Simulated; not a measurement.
# Be(0001) + 1 ML H (top) / vacuum / Be(0001) under bias, part 2 of 2

Aim: the current through Be(0001) + 1 ML H (top) / vacuum / Be(0001) against voltage, with the density solved under bias.

unnamed code; plane-wave DFT, PBE, PAW files; relaxation of a short slab with its outermost layers held (the session's first sound run).

So far. Step 2 (Relaxation of a short slab): The largest force component on a free atom ends at 0.0035 eV/Å, under the tolerance of 0.03, after 4 steps.

## Step 3: Under bias

This step: plane-wave DFT, PBE, PAW files; density and current solved under bias between two reservoirs (Landauer), middle relaxed in a short slab, bulk layers laid on.

System of this step: Be(0001) + 1 ML H (top) / vacuum / Be(0001). The cell holds 28 atoms: 27 Be and 1 H. Cell: a = 2.287 Å, b = 2.287 Å, c = 65.293 Å, α = 90.0°, β = 90.0°, γ = 120.0°. It derives from Be. Regions: left lead, 15 atoms (14 Be and 1 H); right lead, 13 atoms (13 Be). Vacuum lies along c.

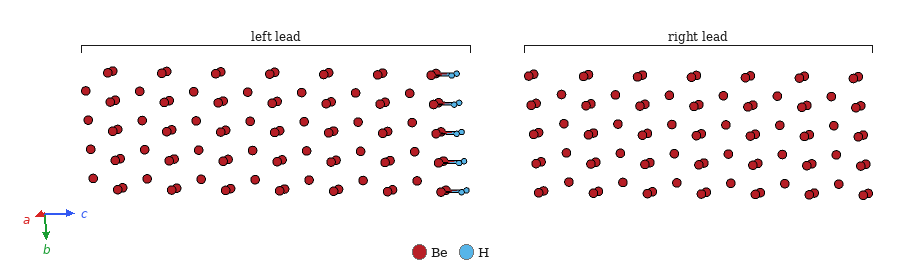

The cell of this step (beryllium red, hydrogen blue). 1×4×1 cells are drawn. Some periodic images of atoms are drawn too.

input.yaml reads:

```yaml
crystal:
  lattice:
    - [2.2866, 0.0, 0.0]
    - [-1.1433, 1.9802536883, 0.0]
    - [0.0, 0.0, 65.2929457734]
  atoms:
    - { symbol: Be, position: [0.3333333333, 0.6666666667, 0.1072091314] }
    - { symbol: Be, position: [0.0, 0.0, 0.1346493085] }
    - { symbol: Be, position: [0.3333333333, 0.6666666667, 0.1620894857] }
    - { symbol: Be, position: [0.0, 0.0, 0.1895296629] }
    - { symbol: Be, position: [0.3333333333, 0.6666666667, 0.21696984] }
    - { symbol: Be, position: [0.0, 0.0, 0.2444100172] }
    - { symbol: Be, position: [0.3333333333, 0.6666666667, 0.2718501944] }
    - { symbol: Be, position: [0.0, 0.0, 0.2992903715] }
    - { symbol: Be, position: [0.3333333333, 0.6666666667, 0.3267305487] }
    - { symbol: Be, position: [0.0, 0.0, 0.3541707259] }
    - { symbol: Be, position: [0.3333333333, 0.6666666667, 0.3816109031] }
    - { symbol: Be, position: [0.0, 0.0, 0.4090510802] }
    - { symbol: Be, position: [0.3333333333, 0.6666666667, 0.4365998094] }
    - { symbol: Be, position: [0.0, 0.0, 0.4634012758] }
    - { symbol: H, position: [0.0, 0.0, 0.4843614023] }
    - { symbol: Be, position: [0.0, 0.0, 0.5626490577] }
    - { symbol: Be, position: [0.3333333333, 0.6666666667, 0.5909489198] }
    - { symbol: Be, position: [0.0, 0.0, 0.6183890969] }
    - { symbol: Be, position: [0.3333333333, 0.6666666667, 0.6458292741] }
    - { symbol: Be, position: [0.0, 0.0, 0.6732694513] }
    - { symbol: Be, position: [0.3333333333, 0.6666666667, 0.7007096285] }
    - { symbol: Be, position: [0.0, 0.0, 0.7281498056] }
    - { symbol: Be, position: [0.3333333333, 0.6666666667, 0.7555899828] }
    - { symbol: Be, position: [0.0, 0.0, 0.78303016] }
    - { symbol: Be, position: [0.3333333333, 0.6666666667, 0.8104703371] }
    - { symbol: Be, position: [0.0, 0.0, 0.8379105143] }
    - { symbol: Be, position: [0.3333333333, 0.6666666667, 0.8653506915] }
    - { symbol: Be, position: [0.0, 0.0, 0.8927908686] }
kpoints:
  mp_grid: { grid: [10, 10, 1] }
hamiltonian:
  xc: pbe
scf:
  occupations: { method: fermi_dirac, width: 0.1 }
  max_iter: 80
output:
  current_voltage:
    leads: [[4, 6], [22, 24]]
    bias: [0.5, -0.5, 1.0, -1.0]
    kmesh: [22, 22]
    de: 0.036
    electrode_ends: [14, 15]
  write_potential: true
  write_density: true
  volumetric_format: npy
  elf: true
```

On the command line:

```console
$ dft run input.yaml --threads 8 --pin off --max-ram 14336MiB --backend cpu --events-out ev --progress --plain --runs-dir out
```

Numbers of over 12 decimals in the logs are rounded to 6 here.

What it wrote:

```text
[...]
Crystal: 28 atoms, lattice volume = 295.650 Å³
Basis set: ecut = 420 eV, 5751 PW (Γ)
Bands: 56, of which v1, the nominal top of the filled ones, is band 28 counted from 1 (27 counted from 0)
Symmetry: 6 space group operations
[...]
k-points: 14 of 100 (time reversal used)
[...]
SCF iter   1: F=—  HF=-2517.489960 eV  |F-HF|=—  |Δ(HF+E_count)|=         —  Δρ=3.65e-3  dr2=4.97e0  ethr=1.77e-3  ⟨swp⟩=9.7  Hψ=5685  notcnv=0  defer=159
[...]
SCF iter   9: F=-2517.432779 eV  HF=-2517.432779 eV  |F-HF|=3.19e-8  |Δ(HF+E_count)|=   4.77e-9  Δρ=1.82e-6  dr2=3.96e-8  ethr=1.82e-10  ⟨swp⟩=20.5  Hψ=5060  notcnv=0
SCF 1 converged in 9 iterations: F = -2517.432779 eV  dr2 = 3.96e-8
[...]
bias +0 V, iteration  1: dr2 9.52e-2 eV, mean Fermi level 4.3243 eV
bias +0 V, iteration  2: dr2 1.03e-3 eV, mean Fermi level 4.3255 eV
bias +0 V, iteration  3: dr2 9.84e-5 eV, mean Fermi level 4.3260 eV
bias +0 V, iteration  4: dr2 1.90e-6 eV, mean Fermi level 4.3260 eV
bias +0 V, iteration  5: dr2 2.03e-7 eV, mean Fermi level 4.3260 eV
bias +0 V, iteration  6: dr2 6.02e-8 eV, mean Fermi level 4.3260 eV
bias +0.5 V, iteration  1: dr2 4.61e1 eV, mean Fermi level 4.3402 eV
bias +0.5 V, iteration  2: dr2 5.68e0 eV, mean Fermi level 4.3238 eV
bias +0.5 V, iteration  3: dr2 3.67e-2 eV, mean Fermi level 4.3108 eV
bias +0.5 V, iteration  4: dr2 1.02e-2 eV, mean Fermi level 4.3155 eV
bias +0.5 V, iteration  5: dr2 2.02e-3 eV, mean Fermi level 4.3165 eV
bias +0.5 V, iteration  6: dr2 1.82e-4 eV, mean Fermi level 4.3168 eV
bias +0.5 V, iteration  7: dr2 4.00e-6 eV, mean Fermi level 4.3168 eV
bias +0.5 V, iteration  8: dr2 3.58e-6 eV, mean Fermi level 4.3168 eV
bias +0.5 V, iteration  9: dr2 2.17e-7 eV, mean Fermi level 4.3167 eV
bias +0.5 V, iteration 10: dr2 2.12e-8 eV, mean Fermi level 4.3167 eV
bias -0.5 V, iteration  1: dr2 4.78e-4 eV, mean Fermi level 4.3346 eV
bias -0.5 V, iteration  2: dr2 4.37e-4 eV, mean Fermi level 4.3335 eV
bias -0.5 V, iteration  3: dr2 3.42e-5 eV, mean Fermi level 4.3337 eV
bias -0.5 V, iteration  4: dr2 1.55e-5 eV, mean Fermi level 4.3336 eV
bias -0.5 V, iteration  5: dr2 2.44e-6 eV, mean Fermi level 4.3336 eV
bias -0.5 V, iteration  6: dr2 3.75e-7 eV, mean Fermi level 4.3336 eV
bias -0.5 V, iteration  7: dr2 2.29e-8 eV, mean Fermi level 4.3336 eV
bias +1 V, iteration  1: dr2 1.86e-3 eV, mean Fermi level 4.3093 eV
bias +1 V, iteration  2: dr2 9.58e-4 eV, mean Fermi level 4.3085 eV
bias +1 V, iteration  3: dr2 2.85e-4 eV, mean Fermi level 4.3084 eV
bias +1 V, iteration  4: dr2 1.54e-4 eV, mean Fermi level 4.3078 eV
bias +1 V, iteration  5: dr2 1.64e-5 eV, mean Fermi level 4.3075 eV
bias +1 V, iteration  6: dr2 1.77e-5 eV, mean Fermi level 4.3074 eV
bias +1 V, iteration  7: dr2 5.15e-7 eV, mean Fermi level 4.3074 eV
bias +1 V, iteration  8: dr2 6.79e-8 eV, mean Fermi level 4.3074 eV
bias -1 V, iteration  1: dr2 1.76e-3 eV, mean Fermi level 4.3432 eV
bias -1 V, iteration  2: dr2 2.81e-4 eV, mean Fermi level 4.3426 eV
bias -1 V, iteration  3: dr2 8.31e-5 eV, mean Fermi level 4.3424 eV
bias -1 V, iteration  4: dr2 4.96e-6 eV, mean Fermi level 4.3423 eV
bias -1 V, iteration  5: dr2 4.80e-7 eV, mean Fermi level 4.3422 eV
bias -1 V, iteration  6: dr2 3.29e-7 eV, mean Fermi level 4.3422 eV
bias -1 V, iteration  7: dr2 4.32e-8 eV, mean Fermi level 4.3422 eV
transmission: 190 of 1872 steps passed
transmission: 386 of 1872 steps passed
[...]
transmission: 1872 of 1872 steps passed
WARN: The output density's exchange-correlation potential varies sharply where the density is thin. Do not read a vacuum level from v_tot or v_xc, or from such a field of the output density. On a cell that repeats whose density bears no net charge and no dipole along the vacuum's axis use v_es (v_loc + v_h of the components); under efield.dipole_correction with no amplitude use v_es + v_field, which holds any externa [...]
SCF converged after 9 iterations
Free energy (F): -2517.432779 eV
[...]
Internal energy: -2517.258431 eV  (E = F + TS)
E sigma→0 (E₀):  -2517.345605 eV
Entropy (-TS):   -0.174348 eV (-6.227 meV/atom)
Fermi energy:    4.317623 eV
[...]
--- Band table (eV; the first three rows and the last of 14) ---
  k-point 0: bands = [... 24 lower, -0.2611, -0.0412, 1.6994, 1.7431, 1.7575, 5.8460, 5.9902, 6.5069, ... 24 higher]
  k-point 1: bands = [... 24 lower, 0.0844, 0.3146, 2.0227, 2.0709, 2.0837, 5.9479, 6.0969, 6.6437, ... 24 higher]
  k-point 2: bands = [... 24 lower, 1.1006, 1.3679, 2.9645, 3.0367, 3.0393, 6.1598, 6.3393, 6.9498, ... 24 higher]
  k-point 13: bands = [... 24 lower, 4.0967, 4.1764, 4.1770, 4.2114, 4.3465, 4.3666, 4.5095, 4.5172, ... 24 higher]
--- Current–voltage curve ---
  leads      : [4, 6] from 7.00 to 28.51 and [22, 24] from 38.58 to 58.29 Å, reservoirs outside 20.69 and 45.75
  electrodes : end at 31.63 and 36.74 Å
  density    : 76 bands, filled at a thermal energy of 1.000e-1 eV; current at 300 K
  bias (V)   current (A)   every other point   every other energy   edges, levels   drop (V)   electrons moved   misfit (meV)   iterations
        +0      0.0000e0            0.0000e0             0.0000e0        0.0000e0     +0.000            0.00e0           83.2   6
      +0.5    6.8230e-10          7.0468e-10           6.8223e-10      1.9870e-13     +0.496           3.78e-3           81.4   10
      -0.5   -4.3031e-10         -3.9199e-10          -4.3022e-10      3.3899e-14     -0.497          -3.78e-3           83.4   7
        +1     1.5311e-9           1.4084e-9            1.5310e-9      4.6193e-14     +0.992           7.54e-3           79.7   8
        -1   -6.3956e-10         -5.4848e-10          -6.3946e-10      1.5699e-13     -0.994          -7.57e-3           83.6   7
  At 0 V the conductance is 1.5750e-9 S, 3.4784e10 S/m².
```

Run time: 80 s. Hardware: 8 threads of Arm Neoverse V1, shared host; peak memory 1.3 GiB.

The column dr2 measures how far the density is from self-consistency, as an energy; F and HF (Harris–Foulkes) agree once it is small.

This step gave:

* free energy: -2517.4328 eV
* energy at zero smearing: -2517.3456 eV
* Fermi energy: 4.318 eV
* conductance at 0 V: 3.48e10 S/m²
* conductance at 0 V per cell: 2.03e-5 G₀
* current at 0.5 V: 6.82e-10 A
* voltage drop at 0.5 V: 0.4959 V
* current at -0.5 V: -4.30e-10 A
* voltage drop at -0.5 V: -0.4968 V
* current at 1 V: 1.53e-9 A
* voltage drop at 1 V: 0.9918 V
* current at -1 V: -6.40e-10 A
* voltage drop at -1 V: -0.9938 V
* cell area: 4.528 Å²
* I/V at the lowest positive bias, per cell: 1.76e-5 G₀

Cell area 4.528 Å². Table of current through one cell, I by bias:

| bias (V) | current through one cell, I (nA) |
| --- | --- |
| -1.000 | -0.640 |
| -0.500 | -0.430 |
| 0.000 | 0 |
| 0.500 | 0.682 |
| 1.000 | 1.53 |

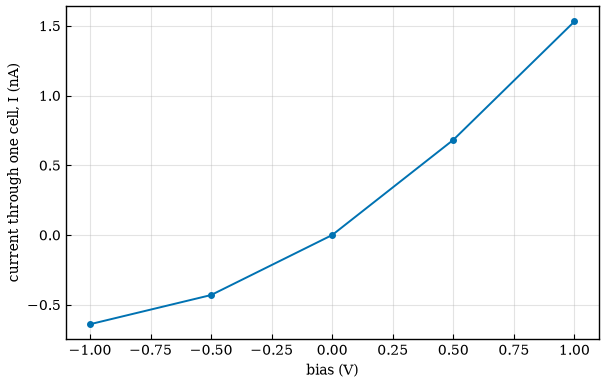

Current through one cell, I against bias.

Curves for up to five of the biases; the window between the two Fermi levels is ±V/2. Table of transmission per spin, zone mean by energy, zero at the mean Fermi level; read off at these points:

| energy (eV) | 0 V | 0.5 V | -0.5 V | 1 V | -1 V |
| --- | --- | --- | --- | --- | --- |
| -0.65 | - | - | - | 4.4e-5 | 1.5e-5 |
| -0.60 | - | - | - | 3.3e-5 | 1.5e-5 |
| -0.40 | - | 3.7e-5 | 1.9e-5 | 2.8e-5 | 1.2e-5 |
| -0.20 | 2.6e-5 | 2.5e-5 | 1.6e-5 | 1.8e-5 | 8.1e-6 |
| 0.00 | 2.0e-5 | 1.5e-5 | 1.0e-5 | 1.5e-5 | 5.4e-6 |
| 0.11 | 1.8e-5 | 1.4e-5 | 9.3e-6 | 2.9e-5 | 6.9e-6 |
| 0.20 | 1.2e-5 | 1.3e-5 | 7.4e-6 | 2.0e-5 | 7.3e-6 |
| 0.36 | - | 2.1e-5 | 4.4e-6 | 1.4e-5 | 7.0e-6 |
| 0.40 | - | 8.3e-6 | 3.9e-6 | 2.0e-5 | 8.2e-6 |
| 0.60 | - | - | - | 1.6e-5 | 1.3e-5 |

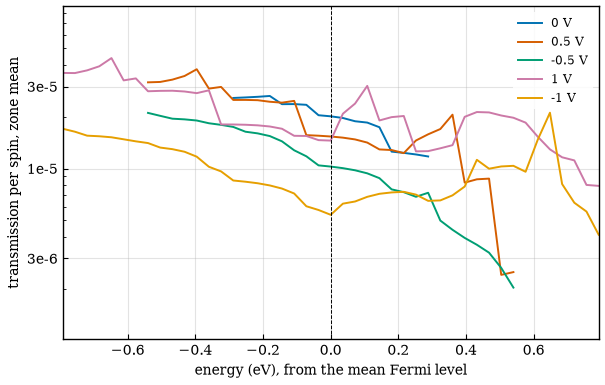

Transmission per spin, zone mean, plotted against energy.

The open channels of the leads at 0 V, zone mean by energy, zero at the Fermi level:

| energy (eV) | channels left | channels right |
| --- | --- | --- |
| -0.288 | 0.248 | 0.223 |
| -0.252 | 0.248 | 0.223 |
| -0.216 | 0.223 | 0.223 |
| -0.180 | 0.223 | 0.223 |
| -0.144 | 0.223 | 0.198 |
| -0.108 | 0.198 | 0.198 |
| -0.072 | 0.198 | 0.198 |
| -0.036 | 0.198 | 0.186 |
| 0.000 | 0.186 | 0.186 |
| 0.036 | 0.186 | 0.186 |
| 0.072 | 0.186 | 0.186 |
| 0.108 | 0.186 | 0.161 |
| 0.144 | 0.161 | 0.161 |
| 0.180 | 0.161 | 0.136 |
| 0.216 | 0.136 | 0.136 |
| 0.252 | 0.136 | 0.136 |
| 0.288 | 0.136 | 0.136 |

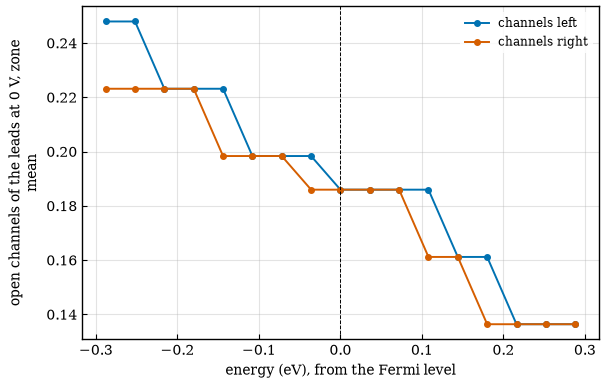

Open channels of the leads at 0 V, zone mean against energy.

The Hartree potential energy less that at 0 V, planar mean by z:

| z (Å) | 0.5 V (eV) | -0.5 V (eV) | 1 V (eV) | -1 V (eV) |
| --- | --- | --- | --- | --- |
| 5 | 0.212 | -0.207 | 0.422 | -0.423 |
| 10 | 0.241 | -0.244 | 0.481 | -0.485 |
| 15 | 0.241 | -0.243 | 0.481 | -0.485 |
| 20 | 0.240 | -0.238 | 0.480 | -0.475 |
| 25 | 0.240 | -0.242 | 0.481 | -0.482 |
| 30 | 0.241 | -0.242 | 0.481 | -0.484 |
| 35 | -0.184 | 0.184 | -0.367 | 0.370 |
| 40 | -0.260 | 0.258 | -0.520 | 0.517 |
| 45 | -0.257 | 0.258 | -0.514 | 0.516 |
| 50 | -0.256 | 0.258 | -0.512 | 0.516 |
| 55 | -0.260 | 0.257 | -0.521 | 0.516 |
| 60 | -0.239 | 0.238 | -0.475 | 0.476 |
| 65 | -0.0202 | 0.0237 | -0.0417 | 0.0416 |

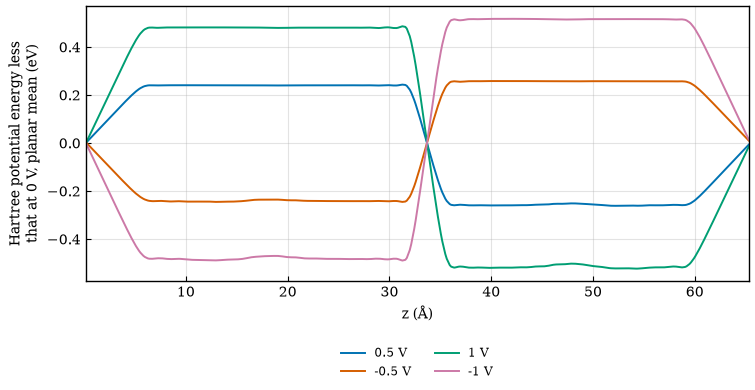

Hartree potential energy less that at 0 V, planar mean against z.

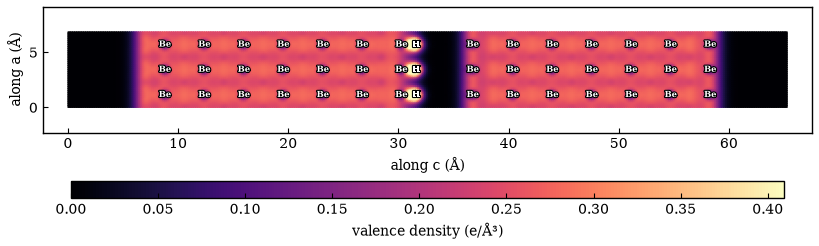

Valence density in the ca plane at fractional y = 1.000, with atoms of Be and H within 0.2 Å of it. It is the smooth field of the valence electrons, not physical close to the nuclei. The map starts off the cell's origin, so that atoms lie inside it.

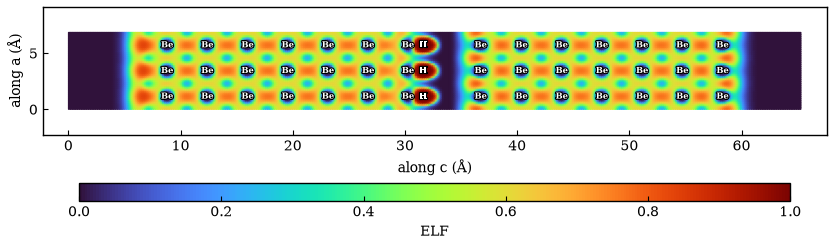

ELF in the ca plane at fractional y = 1.000, with atoms of Be and H within 0.2 Å of it. It is the smooth field of the valence electrons, not physical close to the nuclei. The map starts off the cell's origin, so that atoms lie inside it.

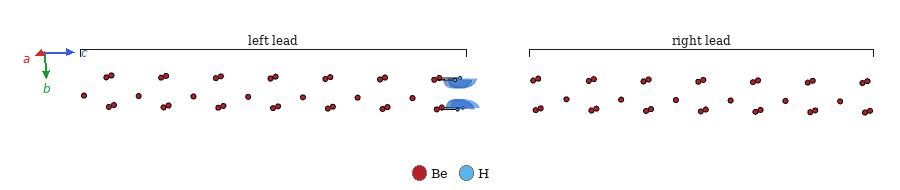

Surface of ELF = 0.85.

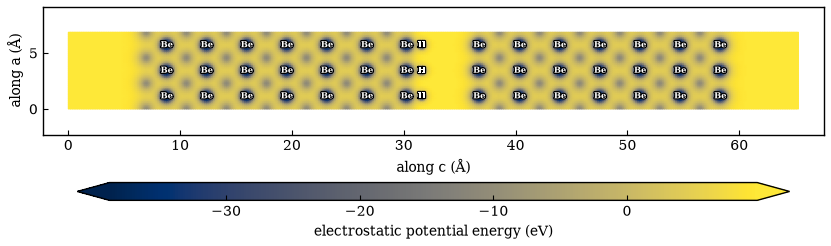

Electrostatic potential energy in the ca plane at fractional y = 1.000, with atoms of Be and H within 0.2 Å of it. With pseudopotentials it is smooth inside the atoms' cores, unlike the true potential. The map starts off the cell's origin, so that atoms lie inside it.

The biased cycles converged, and the potential of a lead differs from one period to the next by at most 84 meV, more than the few hundredths of an eV wanted.

By hand: at 1 V the transmission averages 2.0e-5 per spin between −V/2 and V/2, so I ≈ G0 T V = 7.748×10⁻⁵ S × 2.0e-5 × 1 V = 1.5e-9 A, against 1.5e-9 A from the program's sum.

## Step 4: Slope of the curve

This step: plane-wave DFT, PBE, PAW files; density and current solved under bias between two reservoirs (Landauer), differences of the sweep.

The dI/dV by differences by bias:

| bias (V) | dI/dV by differences (G0 a cell) |
| --- | --- |
| -0.750 | 5.4e-6 |
| -0.250 | 1.1e-5 |
| 0.250 | 1.8e-5 |
| 0.750 | 2.2e-5 |

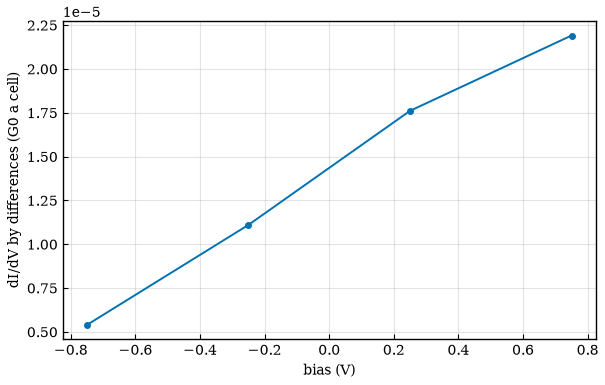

dI/dV by differences, plotted against bias.

Rectification, by row:

| \|V\| (V) | I(+V) / \|I(-V)\| |
| --- | --- |
| 0.5 | 1.586 |
| 1 | 2.394 |

## Step 5: What came out

```
conductance at 0 V        : 3.5e10 S/m²
current density at -1 V   : -1.41e10 A/m²
current density at -0.5 V : -9.50e9 A/m²
current density at 0.5 V  : 1.51e10 A/m²
current density at 1 V    : 3.38e10 A/m²
voltage drop at 1 V       : 0.992 V
```

**Reading.** The junction passes 3.4e10 A/m² at 1 V and has a conductance of 3.5e10 S/m² at 0 V. With 2.0e-5 G0 per surface cell the junction is in the tunnelling regime. 99.2 % of the bias falls between the cuts in the two leads at 1 V, the rest at the reservoirs. From 0.5 to 1 V in size, I/V changes by a factor of 1.1 on the positive branch (near linear) and 0.74 on the negative one (sublinear). At ±1 V the current is 2.4 times larger when the lower lead has the higher Fermi level, and the half mesh gives the same sense (2.6). The leads' potential fails to repeat by up to 84 meV, more than the few hundredths of an eV wanted. On every other k-point the current differs by up to 14 % (at -1 V), so the mesh isn't converged. After relaxation the H layer stands 1.4 Å over the lower face and 5.1 Å under the upper one. A full monolayer in a 1×1 cell is an idealisation; many of these adsorbates order at lower coverage.

[Logs are printed without paths, hosts, clocks, repeated set-up lines and the standing remarks that a program may print on its own settings, such as how far it seeks lower states.]

[Hosts, paths, dates, database ids (printed as entryN), source tags and the programs' standing remarks are cut or masked in the printed files.]
